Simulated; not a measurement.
**CH4BClO: density, localisation and related maps**

Input

```
crystal:
  periodic: [false, false, false]
  atoms:
    - {symbol: B, position_ang: [-0.628649, -0.352449, -0.730051]}
    - {symbol: C, position_ang: [0.464776, 0.320170, 0.555427]}
    - {symbol: O, position_ang: [-0.461424, -1.606229, -0.873927]}
    - {symbol: H, position_ang: [0.301459, -0.884289, 0.085357]}
    - {symbol: Cl, position_ang: [-1.622027, 0.914354, -1.428233]}
    - {symbol: H, position_ang: [-0.263394, 0.759208, 1.233982]}
    - {symbol: H, position_ang: [1.009893, 1.070279, -0.013357]}
    - {symbol: H, position_ang: [1.199267, -0.221045, 1.170800]}
basis:
  gaussian: {orbitals: def2-TZVPP}
hamiltonian: {xc: pbe0, dispersion: d4}
output: {orbitals: {seedname: orbitals}}
```

Launched as:

```sh
dft run in.yaml --threads 2 --pin off --events-out ev --progress --plain --max-ram 4352MiB
```

A transition-state structure; geometry: PBE0-D4/def2-TZVP.

Level of theory: RKS PBE0-D4/def2-TZVPP.

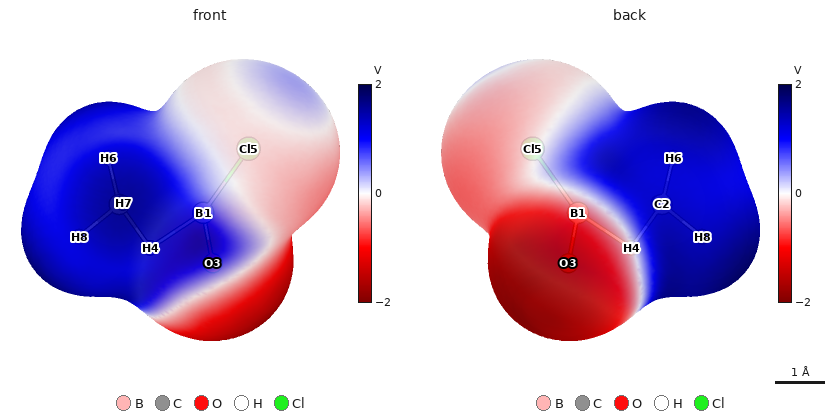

Figure 1. The electrostatic potential painted on the density surface at 0.002 e/bohr³, seen from the front and from behind; the colour scale runs from red (negative) to blue (positive).

Describe the electrostatic potential map.

Answer. The most negative region (about −1.9 V) lies over O3, the most positive (about +1.8 V) over H8. Cl5 shows a σ-hole: about +0.3 V at the tip opposite its bond, against about −0.2 V on its flanks. O3 is a likely acceptor of a hydrogen bond.

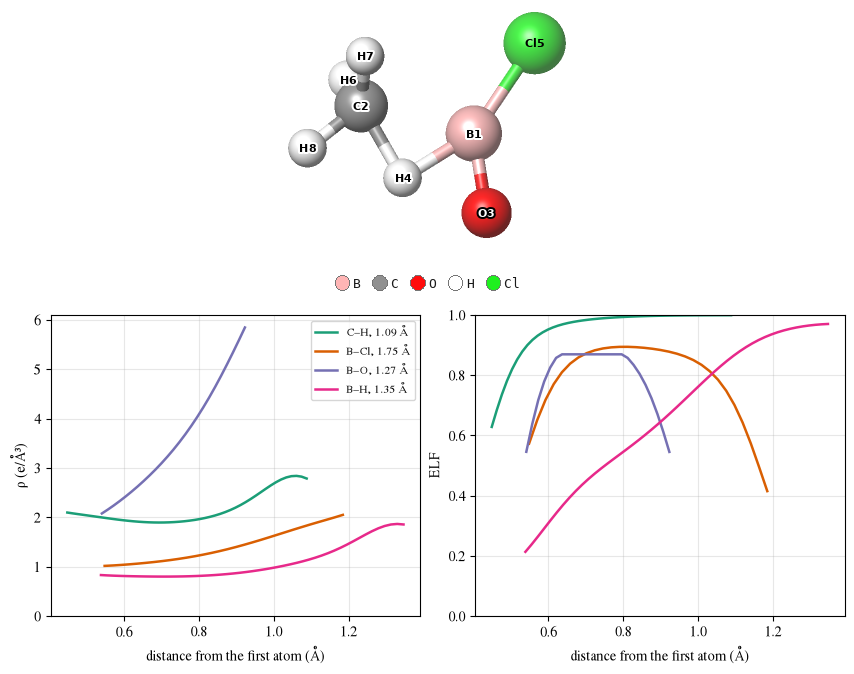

Figure 2. Total electron density and ELF along straight lines between neighbouring atoms. The curves leave out the atomic cores. The structure is drawn too.

Compare the contacts.

Answer. C–H (1.09 Å): the density is about 2 e/Å³ at the midpoint; the ELF climbs to about 1 towards the hydrogen, as it does in any bond to H: an ordinary covalent bond to hydrogen.
B–Cl (1.75 Å): ρ is about 1.4 e/Å³ halfway; the ELF peaks at about 0.90 between the atoms (a shared but strongly polarised pair).
B–O (1.27 Å): ρ is about 2.6 e/Å³ halfway; the ELF peaks at about 0.85 between the atoms: a polar covalent bond.
B–H (1.35 Å): ρ is about 0.8 e/Å³ halfway; the ELF climbs to about 0.95 towards the hydrogen.

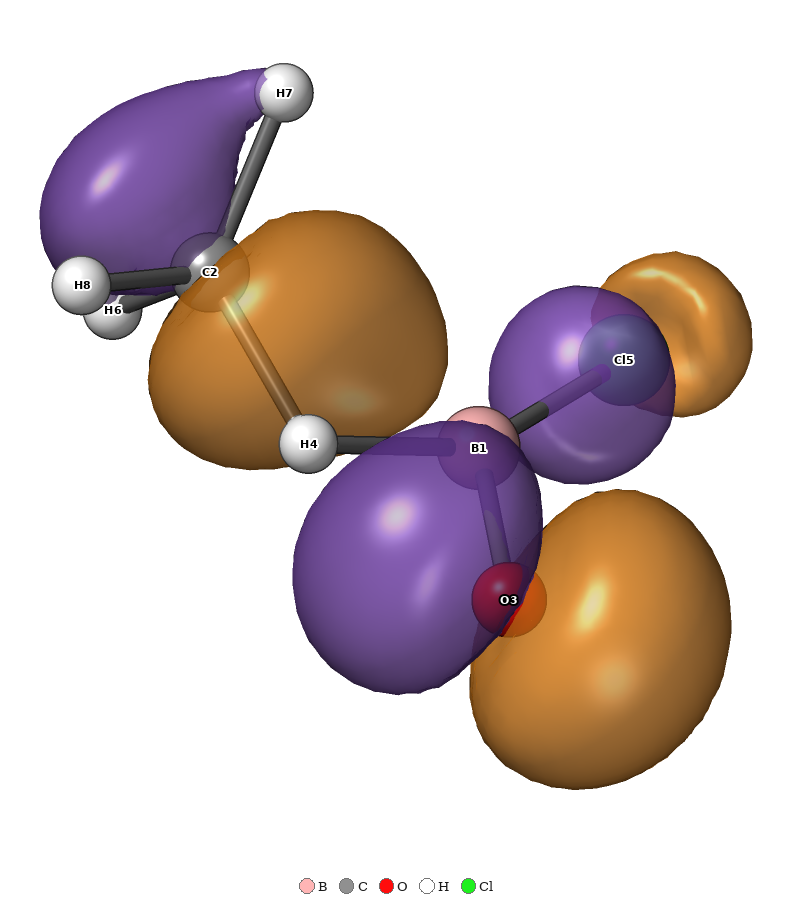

Figure 3. The HOMO at ±0.15 Å⁻³ᐟ² (orange and purple are the two phases), seen at an oblique angle.

Where does this orbital lie, and at what energy?

Answer. It lies mainly on O3 (about 55 %), C2 (about 20 %), B1 (about 10 %) and Cl5 (about 10 %). Its energy is −8.08 eV.

The PBE0-D4/def2-TZVPP run behind this (8 atoms in its input) took 1.6 s of wall time on 2 threads of Intel Xeon 6975P-C. The host was shared, so the time is rough. The program was a development build.
